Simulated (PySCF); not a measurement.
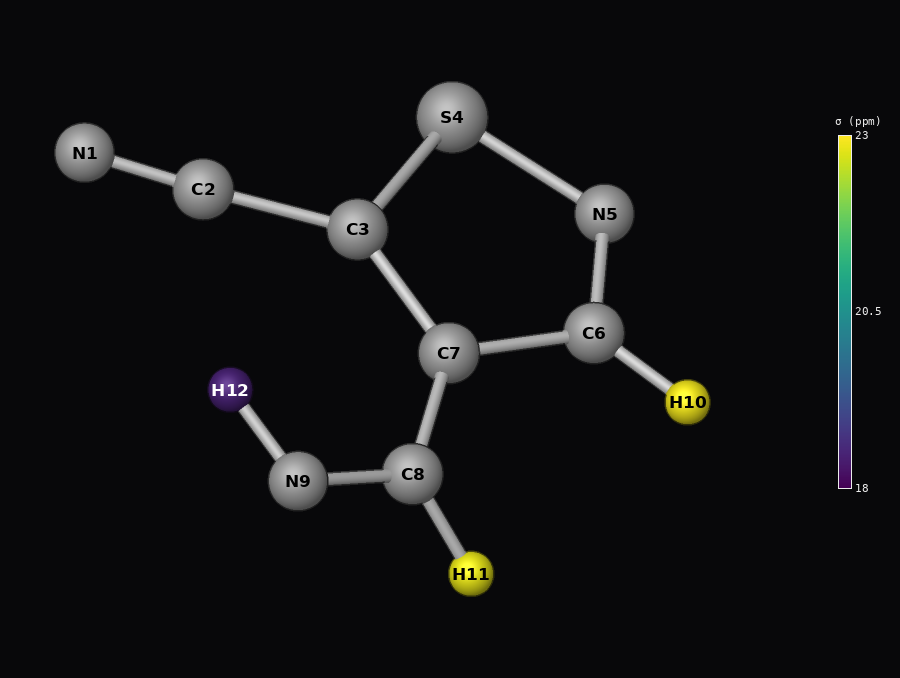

Atoms are coloured by their isotropic NMR shieldings (H only, the others grey). Geometry: a frame of a GFN2-xTB molecular-dynamics simulation, not a minimum. Method: GIAO PBE0/pcSseg-1 NMR shielding, non-relativistic, gas phase (PySCF 2.14.0).

List the isotropic NMR shieldings of the H atoms.

```tsv
atom	σ (ppm)
H10	22.89
H11	22.81
H12	18.48
```

Time and hardware: the PBE0/pcSseg-1 NMR shielding run behind this (12 atoms in its input) took 62 s of wall time on one thread (processor not recorded).
